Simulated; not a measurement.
## Geometry relaxation, with input and output: CH7ClGe

CH7ClGe, computed with RKS PBE0-D4/def2-SVP.

The input holds or restrains some coordinates. It belongs to a series of runs on one base structure; here: pulled along the bonds that form and break, towards end B. Figures and captions count atoms from 1; the log counts them from 0 in places.

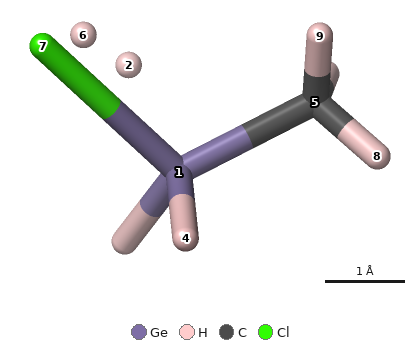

Fig. 1: The starting structure (stick view, seen at a tilt; atoms are numbered from 1 in the order of the input). Sticks mark near contacts.

The input:
```yaml
crystal:
  periodic: [false, false, false]
  atoms:
    - { symbol: Ge, position_ang: [-0.5658, 0.0877, -0.5831] }
    - { symbol: H, position_ang: [1.3704, 0.5372, -0.7859] }
    - { symbol: H, position_ang: [-0.3687, -0.2046, -2.0551] }
    - { symbol: H, position_ang: [-2.095, 0.2686, -0.4165] }
    - { symbol: C, position_ang: [0.0672, -1.0352, 0.917] }
    - { symbol: H, position_ang: [1.1761, 1.4668, -0.5642] }
    - { symbol: Cl, position_ang: [-0.1062, 2.5976, -0.1421] }
    - { symbol: H, position_ang: [-0.6545, -1.8263, 1.0995] }
    - { symbol: H, position_ang: [0.1355, -0.4208, 1.8102] }
    - { symbol: H, position_ang: [1.0411, -1.471, 0.7203] }
basis:
  gaussian: { orbitals: def2-SVP }
hamiltonian:
  xc: pbe0
  dispersion: d4
relax:
  f_tol: 0.15
  max_steps: 25
  restrain:
    - { distance: [0, 6], at: 2.22, k: 30.0 }
    - { distance: [5, 1], at: 0.62, k: 30.0 }
    - { distance: [0, 1], at: 2.81, k: 30.0 }
    - { distance: [5, 6], at: 2.63, k: 30.0 }
```

Machine: 2 threads of Arm Neoverse V2, 24 GiB of memory available, shared host.

Run as:
```bash
dft run input.yaml --threads 2 --pin off --max-ram 3072MiB --backend cpu --events-out ev --progress --plain --runs-dir out
```

What the program printed:
```
The last accepted step is kept in [file] (removed where the run ends without a failure and the disk answers)
Engine: dft, aarch64-unknown-linux-gnu
Functional definition: PBE0
  parameter a = 0.25
  parameter kappa = 0.804
  parameter beta = 0.06672455060314922
  exchange = (1 - a)*pbe_x(kappa = kappa, mu = beta*pi^2/3) + a*exact_x
  correlation = pbe_c(beta = beta)
1058 factors; integrals over basis functions are off by at most 3.3e-4 eV
mean field evaluation 1: about -70161.8156 eV, gradient 4.2e1 eV
mean field evaluation 2: about -70159.7562 eV, gradient 5.0e1 eV
mean field evaluation 4: about -70165.8532 eV, gradient 1.1e0 eV
mean field evaluation 8: about -70165.8661 eV, gradient 2.3e-2 eV
mean field -70165.86609198 eV, -2578.5480187480 hartree, gradient 8.5e-6 eV, S^2 0.000000; 0 other end points of the search recorded, 0 dependent functions left out
the calculation of the forces begins
reference -70165.86611832 eV, -2578.5480197160 hartree; 31, 31 occupied and 68, 68 virtual orbitals, 1058 factors
relax step   1: F+E_penalty+E_count = -70166.03785027 eV  Δ(F+E_penalty+E_count) = +0.000e0 eV  max|allowed force component| = 2.493e0 eV/Å  E_restraint = 25.15721472 eV  max|allowed force component, restraints' pulls added| = 2.939e1 eV/Å  Δτ_max = 0.0000 Å  (26 SCF iters, accepted)
  distance Ge 0 - Cl 6 = 2.5895 Å
  distance H 5 - H 1 = 0.9752 Å
  distance Ge 0 - H 1 = 1.9980 Å
  distance H 5 - Cl 6 = 1.7610 Å
these checks for a lower state are left out or cut short: starts, cluster_reference, orbital_swaps, neighbouring_geometries, increment
1058 factors; integrals over basis functions are off by at most 3.3e-4 eV
mean field evaluation 16: about -70165.9560 eV, gradient 1.1e1 eV
mean field -70166.61204211 eV, -2578.5754319096 hartree, gradient 8.0e-6 eV, S^2 0.000000; 0 other end points of the search recorded, 0 dependent functions left out
[... from here on the field's lines of each further geometry are left out, up to the last ...]
relax step   2: F+E_penalty+E_count = -70166.76680793 eV  Δ(F+E_penalty+E_count) = -7.290e-1 eV  max|allowed force component| = 1.980e0 eV/Å  E_restraint = 11.11277333 eV  max|allowed force component, restraints' pulls added| = 1.540e1 eV/Å  Δτ_max = 0.1949 Å  (33 SCF iters, accepted)
relax step   3: F+E_penalty+E_count = -70166.91789604 eV  Δ(F+E_penalty+E_count) = -1.511e-1 eV  max|allowed force component| = 4.270e0 eV/Å  E_restraint = 2.87038701 eV  max|allowed force component, restraints' pulls added| = 1.005e1 eV/Å  Δτ_max = 0.1945 Å  (27 SCF iters, accepted)
relax step   4: F+E_penalty+E_count = -70167.39953543 eV  Δ(F+E_penalty+E_count) = -4.816e-1 eV  max|allowed force component| = 5.096e0 eV/Å  E_restraint = 0.07846243 eV  max|allowed force component, restraints' pulls added| = 4.079e0 eV/Å  Δτ_max = 0.1973 Å  (28 SCF iters, accepted)
relax step   5: F+E_penalty+E_count = -70167.86178378 eV  Δ(F+E_penalty+E_count) = -4.622e-1 eV  max|allowed force component| = 2.591e0 eV/Å  E_restraint = 0.09710278 eV  max|allowed force component, restraints' pulls added| = 6.222e-1 eV/Å  Δτ_max = 0.1999 Å  (27 SCF iters, accepted)
relax step   6: F+E_penalty+E_count = -70167.92740643 eV  Δ(F+E_penalty+E_count) = -6.562e-2 eV  max|allowed force component| = 2.090e0 eV/Å  E_restraint = 0.12059646 eV  max|allowed force component, restraints' pulls added| = 4.678e-1 eV/Å  Δτ_max = 0.2000 Å  (24 SCF iters, accepted)
relax step   7: F+E_penalty+E_count = -70167.91930783 eV  Δ(F+E_penalty+E_count) = +8.099e-3 eV  max|allowed force component| = 2.350e0 eV/Å  E_restraint = 0.10581011 eV  max|allowed force component, restraints' pulls added| = 2.640e-1 eV/Å  Δτ_max = 0.1609 Å  (26 SCF iters, accepted)
relax step   8: F+E_penalty+E_count = -70167.94232130 eV  Δ(F+E_penalty+E_count) = -2.301e-2 eV  max|allowed force component| = 2.284e0 eV/Å  E_restraint = 0.10792255 eV  max|allowed force component, restraints' pulls added| = 2.157e-1 eV/Å  Δτ_max = 0.1853 Å  (26 SCF iters, accepted)
relax step   9: F+E_penalty+E_count = -70167.94592687 eV  Δ(F+E_penalty+E_count) = -3.606e-3 eV  max|allowed force component| = 2.298e0 eV/Å  E_restraint = 0.10777090 eV  max|allowed force component, restraints' pulls added| = 1.912e-1 eV/Å  Δτ_max = 0.1255 Å  (23 SCF iters, accepted)
the calculation of the forces begins
reference -70167.78977639 eV, -2578.6187128462 hartree; 31, 31 occupied and 68, 68 virtual orbitals, 1058 factors
relax step  10: F+E_penalty+E_count = -70167.94799186 eV  Δ(F+E_penalty+E_count) = -2.065e-3 eV  max|allowed force component| = 2.335e0 eV/Å  E_restraint = 0.10719837 eV  max|allowed force component, restraints' pulls added| = 2.476e-2 eV/Å  Δτ_max = 0.0526 Å  (24 SCF iters, accepted)
```

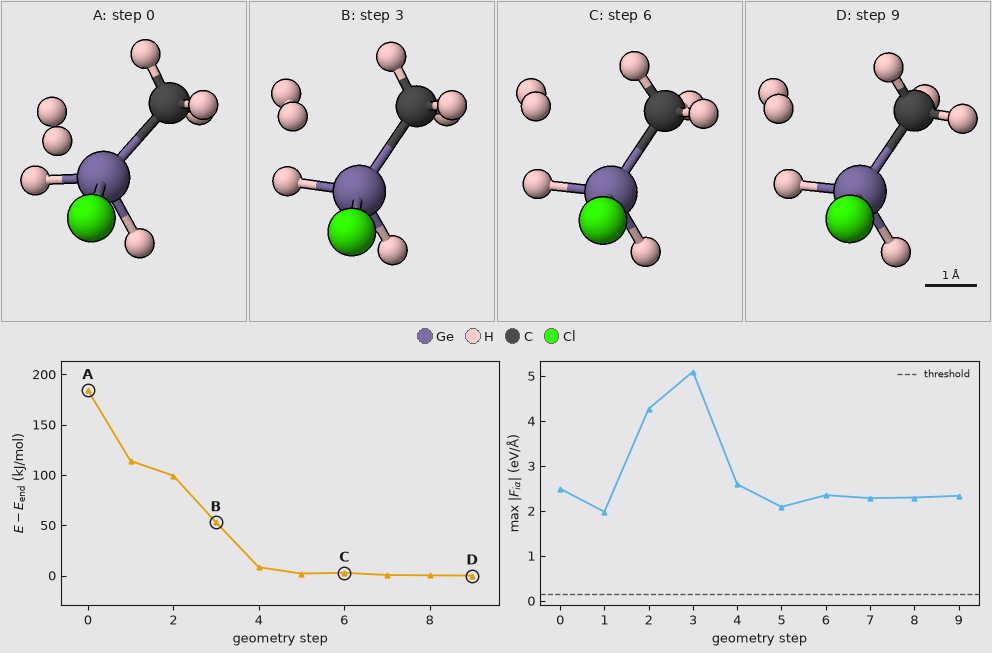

Fig. 2: Frames of the restrained relaxation (ball-and-stick view, seen at a tilt) above the curves, on which the letters mark them (the first geometry is step 0 here and step 1 in the log).

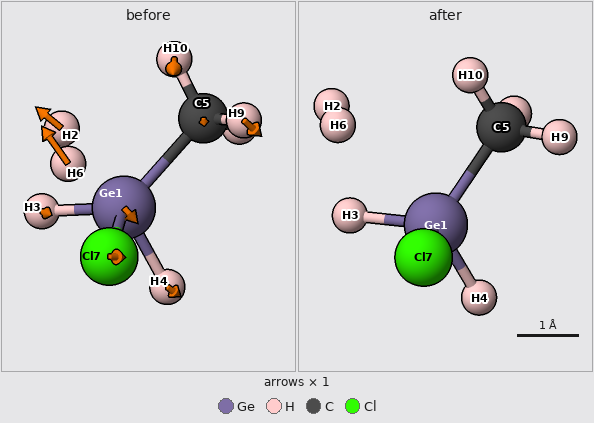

Fig. 3: Before (left) and after (right) the restrained relaxation, at one scale (ball-and-stick view, seen at a tilt). The orange arrows give the displacements, at true length. H6 moves most after the best rigid fit: 0.79 Å. Largest moves by element: H 0.79 Å, Cl 0.39 Å, Ge 0.38 Å, C 0.17 Å. Among the contacts that change: Ge1–Cl7 2.589 → 2.206 Å, H2–H6 0.975 → 0.703 Å, Ge1–C5 1.978 → 1.938 Å, Ge1–H3 1.514 → 1.534 Å. New bonds form: H2–H6 (0.98 → 0.70 Å). Among the angles that change: H4–Ge1–Cl7 92.5° → 104.8°, H3–Ge1–C5 125.9° → 114.1°, H3–Ge1–H4 104.8° → 110.3°. After 9 geometry steps the energy has fallen by 184.3 kJ/mol. The largest force component goes from 2.5 to 2.3 eV/Å. (Atoms are counted from 1 in the order of the input.)

```
  distance Ge 0 - Cl 6 = 2.2059 Å
  distance H 5 - H 1 = 0.7029 Å
  distance Ge 0 - H 1 = 2.8179 Å
  distance H 5 - Cl 6 = 2.6338 Å
1058 factors; integrals over basis functions are off by at most 4.0e-4 eV
mean field -70167.78975048 eV, -2578.6187118941 hartree, gradient 7.2e-5 eV, S^2 0.000000; 1 other end points of the search recorded, 0 dependent functions left out
the calculation of the forces begins
reference -70167.78977639 eV, -2578.6187128462 hartree; 31, 31 occupied and 68, 68 virtual orbitals, 1058 factors
Total energy: -70167.94801777 eV, -2578.6245281095 hartree
Atom 0 at    -0.861100     0.230347    -0.422590 Å, force    -0.152554     0.374426     0.113889 eV/Å
Atom 1 at     1.873975     0.438648    -1.068193 Å, force     0.372843    -2.334554    -0.858151 eV/Å
Atom 2 at    -0.402973    -0.079946    -1.853795 Å, force     0.006271     0.006700    -0.011352 eV/Å
Atom 3 at    -2.395773     0.179768    -0.329792 Å, force    -0.015472     0.005710    -0.001993 eV/Å
Atom 4 at    -0.040997    -0.886788     0.931650 Å, force     0.014939    -0.024760     0.012828 eV/Å
Atom 5 at     1.834306     1.102948    -0.841962 Å, force    -0.046730     2.294651     0.761543 eV/Å
Atom 6 at    -0.339745     2.333092    -0.007162 Å, force    -0.189232    -0.356889    -0.034049 eV/Å
Atom 7 at    -0.378651    -1.927380     0.808654 Å, force    -0.013889     0.013570    -0.013645 eV/Å
Atom 8 at    -0.342305    -0.533360     1.927367 Å, force     0.008107     0.005010     0.011949 eV/Å
Atom 9 at     1.053362    -0.857329     0.855923 Å, force     0.015717     0.016136     0.018980 eV/Å
Dipole moment:    -0.016000    -0.520119     0.032697 e Å
```

Trajectory as extended XYZ (Å, eV, eV/Å), 10 frames, from step=1 to step=10:
```
10
Properties=species:S:1:pos:R:3:forces:R:3 step=1 energy=-70166.03785
Ge   -0.5658    0.0877   -0.5831   -0.2910   1.1667   1.1044
H     1.3704    0.5372   -0.7859    0.4204   1.8532   0.3352
H    -0.3687   -0.2046   -2.0551    0.2590  -0.1764  -0.3161
H    -2.0950    0.2686   -0.4165   -0.0405   0.1439   0.1270
C     0.0672   -1.0352    0.9170   -0.0949   0.4582  -0.7967
H     1.1761    1.4668   -0.5642    0.6996  -2.4935  -0.6048
Cl   -0.1062    2.5976   -0.1421   -0.9489  -0.8659  -0.0203
H    -0.6545   -1.8263    1.0995   -0.4153  -0.3117   0.0056
H     0.1355   -0.4208    1.8102   -0.0104   0.3689   0.3150
H     1.0411   -1.4710    0.7203    0.4221  -0.1436  -0.1494
10
Properties=species:S:1:pos:R:3:forces:R:3 step=2 energy=-70166.76681
Ge   -0.6791    0.1417   -0.5495    1.8473   1.0532   0.3971
H     1.5230    0.6136   -0.7932    0.7968  -0.3959  -0.1968
H    -0.3695   -0.2032   -2.0481    0.1269   0.1976   0.5943
H    -2.1141    0.2724   -0.4130   -1.9803   0.1065   0.2908
C     0.0628   -1.0284    0.9090   -0.2736   0.7817  -0.7053
H     1.2980    1.3224   -0.6118    0.5073  -0.0472  -0.0708
Cl   -0.2420    2.5979   -0.1215   -0.9196  -1.7828  -0.1854
H    -0.6568   -1.8275    1.0991   -0.2804  -0.1729  -0.0543
H     0.1352   -0.4186    1.8114   -0.0116   0.2168   0.2194
H     1.0426   -1.4702    0.7178    0.1873   0.0430  -0.2890
10
Properties=species:S:1:pos:R:3:forces:R:3 step=3 energy=-70166.91790
Ge   -0.7761    0.2208   -0.5129    3.7502   0.2689  -0.2262
H     1.6901    0.6287   -0.8166    1.9386  -4.2697  -1.1928
H    -0.3689   -0.1932   -2.0243   -0.1764   0.5133   1.1196
H    -2.1717    0.2731   -0.4061   -3.2128  -0.0328   0.3538
C     0.0554   -1.0121    0.8976   -0.5452   0.8367  -0.4688
H     1.4659    1.2342   -0.6549   -1.1977   4.1835   1.0734
Cl   -0.4114    2.5555   -0.1029   -0.3586  -1.9208  -0.2741
H    -0.6587   -1.8258    1.0959   -0.1258   0.0523  -0.1174
H     0.1349   -0.4165    1.8141   -0.0022   0.0893   0.1573
H     1.0406   -1.4647    0.7102   -0.0702   0.2794  -0.4247
10
Properties=species:S:1:pos:R:3:forces:R:3 step=4 energy=-70167.39954
Ge   -0.8277    0.2559   -0.4904    2.0004  -0.5133   0.0210
H     1.8845    0.6229   -0.8502    2.2291  -5.0868  -1.4393
H    -0.3846   -0.1519   -1.9618   -0.1423   0.4307   0.7274
H    -2.2830    0.2516   -0.3906   -1.6288  -0.2865   0.1659
C     0.0322   -0.9795    0.8926   -0.4720   0.6021  -0.3313
H     1.6489    1.2068   -0.6883   -1.8649   5.0964   1.3868
Cl   -0.5503    2.4417   -0.0959    0.1476  -0.8155  -0.1147
H    -0.6697   -1.8107    1.0869   -0.0296   0.1671  -0.1179
H     0.1311   -0.4098    1.8269   -0.0191   0.0460   0.0609
H     1.0188   -1.4268    0.6709   -0.2203   0.3599  -0.3588
10
Properties=species:S:1:pos:R:3:forces:R:3 step=5 energy=-70167.86178
Ge   -0.8538    0.2181   -0.4530    0.6249   0.2500   0.1209
H     1.9076    0.5845   -0.7603    0.6863  -2.5914   0.1121
H    -0.3670   -0.0798   -1.8934   -0.0649   0.0388   0.2289
H    -2.3512    0.0966   -0.3536   -0.6222  -0.0246   0.0033
C    -0.0165   -0.9437    0.9061    0.0034   0.2489  -0.3266
H     1.7901    1.2723   -0.8139   -0.3520   2.5241  -0.1690
Cl   -0.4817    2.3801   -0.1130   -0.1646  -0.5806   0.0212
H    -0.6988   -1.7948    1.0650    0.0648   0.0387  -0.0033
H     0.1115   -0.4096    1.8612    0.0071  -0.0193  -0.1189
H     0.9600   -1.3237    0.5550   -0.1829   0.1154   0.1314
10
Properties=species:S:1:pos:R:3:forces:R:3 step=6 energy=-70167.92741
Ge   -0.8676    0.2290   -0.4713   -0.2175   0.2520   0.3949
H     1.9172    0.4482   -0.8110    0.7688  -2.0440  -0.4271
H    -0.3791   -0.0564   -1.8927    0.0044   0.0385  -0.1028
H    -2.4036    0.0959   -0.3737    0.0950  -0.0011  -0.0346
C     0.0078   -0.8848    0.8760    0.0155  -0.0554  -0.1238
H     1.7332    1.1222   -0.6945   -0.4313   2.0899   0.3454
Cl   -0.5023    2.3644   -0.0372   -0.0841  -0.4283  -0.0859
H    -0.6016   -1.7958    1.0131    0.1014   0.1037   0.0214
H     0.0715   -0.3476    1.8352   -0.0258  -0.0305  -0.0833
H     1.0246   -1.1753    0.5561   -0.2264   0.0753   0.0958
10
Properties=species:S:1:pos:R:3:forces:R:3 step=7 energy=-70167.91931
Ge   -0.8992    0.1853   -0.4593   -0.0034   0.5167   0.0514
H     1.8571    0.5037   -0.9496    0.1961  -2.3496  -0.9328
H    -0.3918   -0.0302   -1.8916   -0.0491  -0.1018  -0.0122
H    -2.4331    0.0850   -0.3829    0.0242   0.0206  -0.0085
C    -0.0297   -0.8945    0.8894   -0.0833  -0.0158   0.0863
H     1.8789    1.1624   -0.7072    0.1361   2.2766   0.8194
Cl   -0.3971    2.2830   -0.0012   -0.3070  -0.2512   0.0022
H    -0.5466   -1.8488    1.0267   -0.1398  -0.1752  -0.0254
H    -0.0496   -0.3513    1.8400   -0.0379   0.0940   0.1259
H     1.0113   -1.0947    0.6357    0.2640  -0.0145  -0.1061
10
Properties=species:S:1:pos:R:3:forces:R:3 step=8 energy=-70167.94232
Ge   -0.8572    0.2194   -0.4355   -0.2088   0.2923   0.1589
H     1.8838    0.4786   -1.0349    0.4547  -2.2843  -0.9002
H    -0.3770   -0.0707   -1.8628    0.0187   0.0112  -0.0243
H    -2.3921    0.1459   -0.3686   -0.0252   0.0071   0.0026
C    -0.0403   -0.9053    0.9231    0.1394   0.2157  -0.0661
H     1.8192    1.1356   -0.7925   -0.1286   2.2551   0.8133
Cl   -0.3879    2.3295    0.0062   -0.1535  -0.3785  -0.0381
H    -0.4924   -1.9063    0.9144   -0.0237  -0.0303  -0.0195
H    -0.1975   -0.4411    1.9065   -0.0289  -0.0402   0.0315
H     1.0414   -0.9856    0.7441   -0.0440  -0.0482   0.0418
10
Properties=species:S:1:pos:R:3:forces:R:3 step=9 energy=-70167.94593
Ge   -0.8614    0.2252   -0.4236   -0.0742   0.4036   0.1901
H     1.8713    0.4522   -1.0709    0.3995  -2.2976  -0.8856
H    -0.3856   -0.0765   -1.8507   -0.0012  -0.0119  -0.0120
H    -2.3969    0.1716   -0.3512   -0.0115  -0.0179   0.0176
C    -0.0358   -0.8897    0.9375   -0.0108   0.1323  -0.1890
H     1.8236    1.1125   -0.8335   -0.0693   2.2644   0.7940
Cl   -0.3578    2.3319   -0.0033   -0.1835  -0.3523  -0.0378
H    -0.4202   -1.9095    0.8273   -0.0283  -0.1912   0.0160
H    -0.2924   -0.5182    1.9342   -0.0727   0.0699   0.1320
H     1.0553   -0.8994    0.8343    0.0519   0.0007  -0.0254
10
Properties=species:S:1:pos:R:3:forces:R:3 step=10 energy=-70167.94799
Ge   -0.8611    0.2303   -0.4226   -0.1526   0.3744   0.1139
H     1.8740    0.4386   -1.0682    0.3728  -2.3346  -0.8582
H    -0.4030   -0.0799   -1.8538    0.0063   0.0067  -0.0114
H    -2.3958    0.1798   -0.3298   -0.0155   0.0057  -0.0020
C    -0.0410   -0.8868    0.9316    0.0149  -0.0248   0.0128
H     1.8343    1.1029   -0.8420   -0.0467   2.2947   0.7615
Cl   -0.3397    2.3331   -0.0072   -0.1892  -0.3569  -0.0340
H    -0.3787   -1.9274    0.8087   -0.0139   0.0136  -0.0136
H    -0.3423   -0.5334    1.9274    0.0081   0.0050   0.0119
H     1.0534   -0.8573    0.8559    0.0157   0.0161   0.0190
```

Results in brief:

| quantity | value |
| --- | --- |
| outcome | converged under the restraints of the input |
| total energy | −70167.9480 eV |
| mean-field energy | −70167.7898 eV |
| largest force (length of the vector) at the end, held atoms and coordinates included | 2.515 eV/Å |
| wall time | 25 s (CPU time 49 s) |
| peak memory | 0.22 GiB |
